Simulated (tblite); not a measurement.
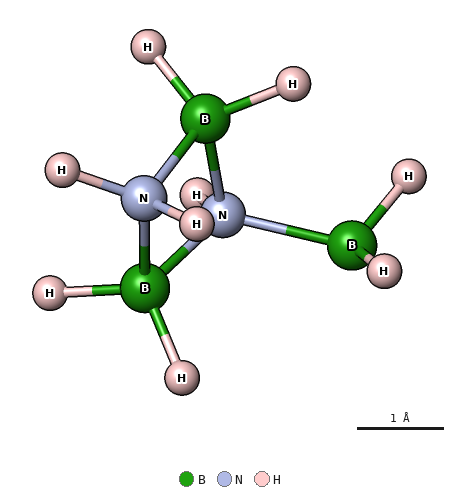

**Figure 1.** The starting structure (ball-and-stick view, seen at a tilt). Bond lengths as drawn: B–H 1.18 to 1.20 Å, B–N 1.51 to 1.55 Å and H–N 1.03 to 1.06 Å.

# Run report: B3N2H9, geometry relaxation

System: B3N2H9, SMILES B[NH+]1[BH2-][NH2+][BH2-]1.
Method: GFN2-xTB geometry optimisation, gas phase (tblite 0.8.0).

It belongs to a series of runs on one base structure; here: H on N replaced by BH2.

The input:
```
{"job": {"kind": "relax", "xc": "GFN2-xTB", "basis": "xTB"}, "charge": 0, "multiplicity": 1}
B      1.597600    -0.944000     0.153700
N      0.384800    -0.438500    -0.671000
B      0.156500     1.014500    -0.226900
N     -1.091800     0.641600     0.543300
B     -0.975300    -0.754000    -0.092300
H      2.619500    -0.521200    -0.267500
H      1.449800    -0.837700     1.332300
H      0.536700    -0.566500    -1.677500
H      1.014100     1.426500     0.497000
H     -0.010300     1.669100    -1.194800
H     -1.940800     1.180400     0.258400
H     -0.927800     0.609800     1.595100
H     -1.009900    -1.638500     0.685100
H     -1.803600    -0.841900    -0.957200
```

The first line tells a small driver script what to run in tblite; the rest is the geometry in Å.

Hardware: 1 CPU thread, shared host.

Launched with:
```bash
OMP_NUM_THREADS=1 python <driver script> task.json out
```

What the program printed:
```
step      E/eV     max force
  0    -386.13960    4.449
  1    -386.65862    2.221
  2    -386.83195    1.527
  3    -386.94611    1.055
  4    -387.01816    0.694
  5    -387.03474    0.600
  6    -387.04981    0.406
  7    -387.05644    0.237
  8    -387.05991    0.165
  9    -387.06310    0.174
 10    -387.06552    0.190
 11    -387.06824    0.162
 12    -387.07086    0.137
 13    -387.07311    0.110
 14    -387.07527    0.144
 15    -387.07801    0.190
 16    -387.08147    0.180
 17    -387.08512    0.158
 18    -387.08825    0.160
 19    -387.09088    0.138
 20    -387.09371    0.142
 21    -387.09680    0.137
 22    -387.09912    0.105
 23    -387.10069    0.105
 24    -387.10215    0.105
 25    -387.10377    0.103
 26    -387.10551    0.116
 27    -387.10696    0.094
 28    -387.10806    0.092
 29    -387.10913    0.094
 30    -387.11050    0.112
 31    -387.11219    0.104
 32    -387.11406    0.121
 33    -387.11605    0.160
 34    -387.11819    0.142
 35    -387.12029    0.122
 36    -387.12207    0.105
 37    -387.12350    0.104
 38    -387.12473    0.122
 39    -387.12585    0.092
 40    -387.12680    0.079
 41    -387.12689    0.176
 42    -387.12802    0.058
 43    -387.12849    0.055
 44    -387.12926    0.075
 45    -387.12981    0.085
 46    -387.13051    0.080
 47    -387.13091    0.051
 48    -387.13115    0.046
 49    -387.13133    0.042
 50    -387.13158    0.045
 51    -387.13189    0.044
 52    -387.13215    0.051
 53    -387.13242    0.055
 54    -387.13272    0.062
 55    -387.13303    0.061
 56    -387.13331    0.036
 57    -387.13347    0.036
 58    -387.13368    0.044
 59    -387.13391    0.044
 60    -387.13414    0.040
 61    -387.13432    0.029
 62    -387.13443    0.028
 63    -387.13449    0.020
 64    -387.13452    0.016
 65    -387.13455    0.014
 66    -387.13459    0.014
 67    -387.13463    0.017
 68    -387.13468    0.016
 69    -387.13472    0.018
 70    -387.13476    0.015
 71    -387.13481    0.020
 72    -387.13486    0.023
 73    -387.13492    0.021
 74    -387.13499    0.027
 75    -387.13510    0.033
 76    -387.13530    0.049
 77    -387.13562    0.069
 78    -387.13596    0.061
 79    -387.13622    0.048
 80    -387.13643    0.046
 81    -387.13666    0.045
 82    -387.13701    0.062
 83    -387.13753    0.060
 84    -387.13813    0.055
 85    -387.13876    0.059
 86    -387.13952    0.061
 87    -387.14043    0.070
 88    -387.14061    0.136
 89    -387.12789    0.428
 90    -387.14138    0.033
 91    -387.14152    0.035
 92    -387.14172    0.032
 93    -387.14187    0.029
 94    -387.14194    0.024
 95    -387.14207    0.023
 96    -387.14216    0.025
 97    -387.14227    0.028
 98    -387.14231    0.014
 99    -387.14232    0.010
```

Trajectory as extended XYZ (Å, eV, eV/Å), 7 of the 100 frames kept, from step=0 to step=99:
```
14
Properties=species:S:1:pos:R:3:forces:R:3 step=0 energy=-386.13960
B     1.5976   -0.9440    0.1537   -1.2040   3.0740  -0.5280
N     0.3848   -0.4385   -0.6710    3.4580  -2.7990  -0.0670
B     0.1565    1.0145   -0.2269    1.1400   1.4070  -0.0830
N    -1.0918    0.6416    0.5433   -1.6570   1.1080   2.1660
B    -0.9753   -0.7540   -0.0923   -1.7140  -0.8990  -0.5520
H     2.6195   -0.5212   -0.2675    0.0150  -0.9520  -0.1330
H     1.4498   -0.8377    1.3323   -0.0070  -0.8790  -0.5620
H     0.5367   -0.5665   -1.6775   -0.1380   0.0330   0.5750
H     1.0141    1.4265    0.4970    0.1050   0.2350  -0.1030
H    -0.0103    1.6691   -1.1948   -0.1650   0.3040  -0.0320
H    -1.9408    1.1804    0.2584    0.9170  -0.6120   0.9580
H    -0.9278    0.6098    1.5951   -0.7490   0.4170  -1.8050
H    -1.0099   -1.6385    0.6851   -0.0150  -0.2470   0.1690
H    -1.8036   -0.8419   -0.9572    0.0120  -0.1890  -0.0020
14
Properties=species:S:1:pos:R:3:forces:R:3 step=16 energy=-387.08147
B     1.6266   -0.7540    0.1558    0.1040   0.0740   0.0710
N     0.4508   -0.5042   -0.6186    0.1760   0.0390   0.0060
B     0.1749    1.0790   -0.2148   -0.0230   0.0160   0.0460
N    -1.1300    0.6716    0.5576   -0.0570  -0.0960  -0.0160
B    -1.0190   -0.7808   -0.1057   -0.0170   0.0590   0.0370
H     2.6889   -0.6889   -0.3500   -0.1270  -0.1130   0.0290
H     1.5122   -0.9629    1.3045    0.0380  -0.0140  -0.1070
H     0.5664   -0.6143   -1.6158   -0.0210   0.0650  -0.0220
H     1.0214    1.5546    0.4765   -0.0620  -0.0230  -0.0060
H    -0.0476    1.7133   -1.1911   -0.0150  -0.1030   0.0090
H    -1.9669    1.1984    0.3446   -0.0050  -0.0050  -0.0350
H    -1.0261    0.6420    1.5639    0.0340   0.0310  -0.0200
H    -1.0849   -1.6592    0.6884    0.0190   0.0170   0.0480
H    -1.7676   -0.8952   -1.0174   -0.0440   0.0540  -0.0380
14
Properties=species:S:1:pos:R:3:forces:R:3 step=33 energy=-387.11605
B     1.6825   -0.8517    0.1389    0.0140   0.0490   0.0250
N     0.5190   -0.4270   -0.5698    0.0120   0.0290  -0.0010
B     0.1116    1.1303   -0.1899    0.0810  -0.0180  -0.0560
N    -1.1902    0.6806    0.5579    0.0260   0.0390   0.0010
B    -0.9722   -0.7554   -0.0914   -0.0970   0.0980   0.0810
H     2.6906   -1.0329   -0.4377   -0.0470  -0.0420   0.0210
H     1.6252   -0.9742    1.3018    0.0000   0.0030  -0.0430
H     0.6133   -0.4968   -1.5733   -0.0070  -0.0050  -0.0030
H     0.9098    1.6761    0.4958   -0.0050  -0.0280   0.0640
H    -0.1210    1.6951   -1.2026   -0.0670   0.0530  -0.0140
H    -2.0466    1.1607    0.3136    0.0130  -0.0230  -0.0610
H    -1.1032    0.7030    1.5655    0.0310  -0.0750   0.0130
H    -1.0317   -1.6364    0.6990    0.0270  -0.0020   0.0140
H    -1.6876   -0.8721   -1.0300    0.0200  -0.0760  -0.0400
14
Properties=species:S:1:pos:R:3:forces:R:3 step=50 energy=-387.13158
B     1.6791   -0.8962    0.1161   -0.0400   0.0030   0.0210
N     0.5652   -0.3314   -0.5743   -0.0130   0.0030   0.0020
B     0.0921    1.1778   -0.1772    0.0180  -0.0020  -0.0050
N    -1.2189    0.6818    0.5392   -0.0010  -0.0020  -0.0020
B    -0.9266   -0.7428   -0.0735    0.0080   0.0180   0.0070
H     2.5779   -1.3614   -0.4761    0.0140  -0.0020  -0.0180
H     1.6666   -0.8961    1.2851    0.0380   0.0200   0.0000
H     0.6405   -0.4060   -1.5793   -0.0190  -0.0110   0.0000
H     0.8524    1.7222    0.5509    0.0040  -0.0020   0.0210
H    -0.1629    1.7781   -1.1676    0.0170   0.0010  -0.0080
H    -2.0813    1.1297    0.2592   -0.0020  -0.0120  -0.0100
H    -1.1602    0.7044    1.5486   -0.0140   0.0010  -0.0030
H    -0.9150   -1.6000    0.7452   -0.0080  -0.0190  -0.0190
H    -1.6095   -0.9605   -1.0185   -0.0020   0.0030   0.0140
14
Properties=species:S:1:pos:R:3:forces:R:3 step=66 energy=-387.13459
B     1.6840   -0.9002    0.1039   -0.0010  -0.0020   0.0080
N     0.5726   -0.3116   -0.5705    0.0010  -0.0050   0.0030
B     0.0938    1.1841   -0.1607    0.0090  -0.0090  -0.0030
N    -1.2333    0.6797    0.5279   -0.0090   0.0030   0.0020
B    -0.9191   -0.7441   -0.0660    0.0120   0.0060  -0.0030
H     2.5220   -1.4570   -0.5002    0.0040   0.0050  -0.0080
H     1.7402   -0.8218    1.2689    0.0000  -0.0050  -0.0050
H     0.6273   -0.3991   -1.5758   -0.0040   0.0060   0.0010
H     0.8361    1.7126    0.5973    0.0050  -0.0030   0.0020
H    -0.1372    1.8053   -1.1447   -0.0020   0.0020   0.0000
H    -2.0922    1.1147    0.2190   -0.0070   0.0060  -0.0090
H    -1.2033    0.7157    1.5380   -0.0070   0.0000   0.0050
H    -0.8978   -1.6000    0.7537    0.0000   0.0030   0.0040
H    -1.5937   -0.9787   -1.0128   -0.0010  -0.0070   0.0040
14
Properties=species:S:1:pos:R:3:forces:R:3 step=82 energy=-387.13701
B     1.7009   -0.9052    0.0703    0.0580   0.0070  -0.0220
N     0.5608   -0.3293   -0.5646   -0.0310  -0.0010   0.0090
B     0.1062    1.1720   -0.1316   -0.0030   0.0240  -0.0020
N    -1.2581    0.6951    0.5025    0.0170   0.0130  -0.0180
B    -0.9228   -0.7480   -0.0381   -0.0110  -0.0060   0.0010
H     2.5594   -1.3963   -0.5653   -0.0480   0.0110   0.0030
H     1.7735   -0.8670    1.2355   -0.0090  -0.0160   0.0170
H     0.5892   -0.3981   -1.5729    0.0080   0.0030   0.0200
H     0.8376    1.6649    0.6610   -0.0110  -0.0280  -0.0100
H    -0.0728    1.8209   -1.1101    0.0040  -0.0030   0.0190
H    -2.0880    1.1331    0.1244   -0.0020  -0.0300   0.0180
H    -1.2959    0.7551    1.5117    0.0110   0.0220  -0.0290
H    -0.8876   -1.5627    0.8226    0.0030   0.0100  -0.0140
H    -1.6030   -1.0350   -0.9676    0.0130  -0.0070   0.0070
14
Properties=species:S:1:pos:R:3:forces:R:3 step=99 energy=-387.14232
B     1.7352   -0.9277   -0.0390   -0.0010   0.0010   0.0000
N     0.5467   -0.3202   -0.5420    0.0030   0.0000   0.0000
B     0.1245    1.1670   -0.0385   -0.0010  -0.0010   0.0010
N    -1.3296    0.7300    0.3920   -0.0010  -0.0010   0.0000
B    -0.8995   -0.7517    0.0607   -0.0030  -0.0020   0.0000
H     2.5263   -1.3857   -0.7757   -0.0030   0.0020   0.0000
H     1.9043   -0.9597    1.1163    0.0020  -0.0010   0.0010
H     0.4921   -0.3433   -1.5513    0.0020   0.0000   0.0020
H     0.7711    1.5190    0.8877   -0.0030   0.0010   0.0000
H     0.1215    1.9181   -0.9589   -0.0030  -0.0010   0.0000
H    -2.0796    1.0981   -0.1785    0.0090   0.0040   0.0000
H    -1.5565    0.9005    1.3622   -0.0010   0.0040   0.0000
H    -0.7935   -1.4078    1.0396    0.0030  -0.0030  -0.0040
H    -1.5635   -1.2371   -0.7966   -0.0020  -0.0030   0.0020
```

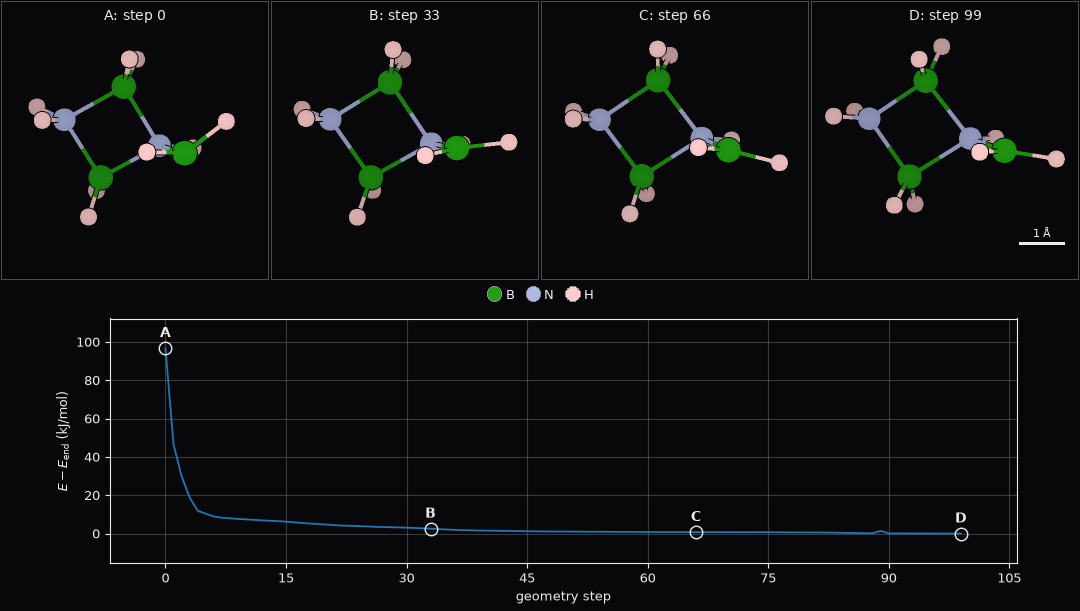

**Figure 2.** Frames of the relaxation (ball-and-stick view, seen at a tilt) above the curves, on which the letters mark them (steps are counted from 0).

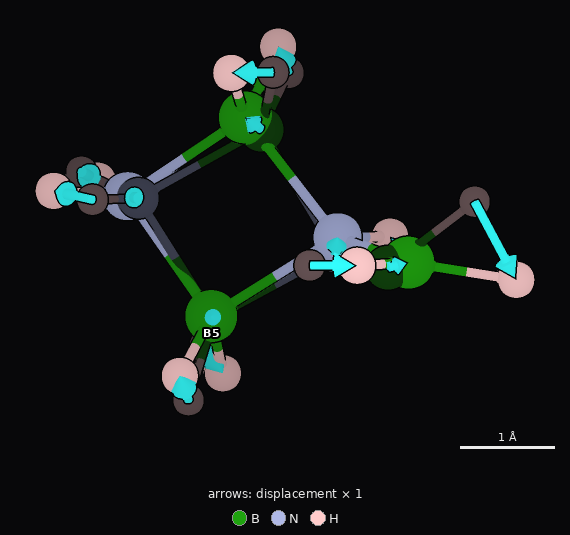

**Figure 3.** Start (faint) and end (solid) with the displacements as teal arrows, at true length (ball-and-stick view, seen at a tilt). The two geometries are laid on each other by the best rigid fit. After 99 geometry steps the energy has fallen by 96.7 kJ/mol. The largest force component goes from 3.5 to 0.009 eV/Å. H6 moves most after the best rigid fit: 1.01 Å. By element the largest moves are H 1.01 Å, N 0.29 Å, B 0.26 Å. Among the contacts that change: B1–N2 1.551 → 1.426 Å, N2–B5 1.511 → 1.625 Å, N2–B3 1.536 → 1.626 Å, B3–N4 1.513 → 1.578 Å. Among the angles that change: B1–N2–B3 105.7° → 119.8°, B5–N2–H8 118.9° → 108.4°, N2–B1–H6 111.7° → 120.4°. (Atoms are counted from 1 in the order of the input.)

Summary:

- outcome: converged
- total energy: −387.1423 eV
- wall time: 0.64 s
- peak memory: 0.18 GiB

Hardware used: one thread of Arm Neoverse N1. The machine was shared with other jobs.
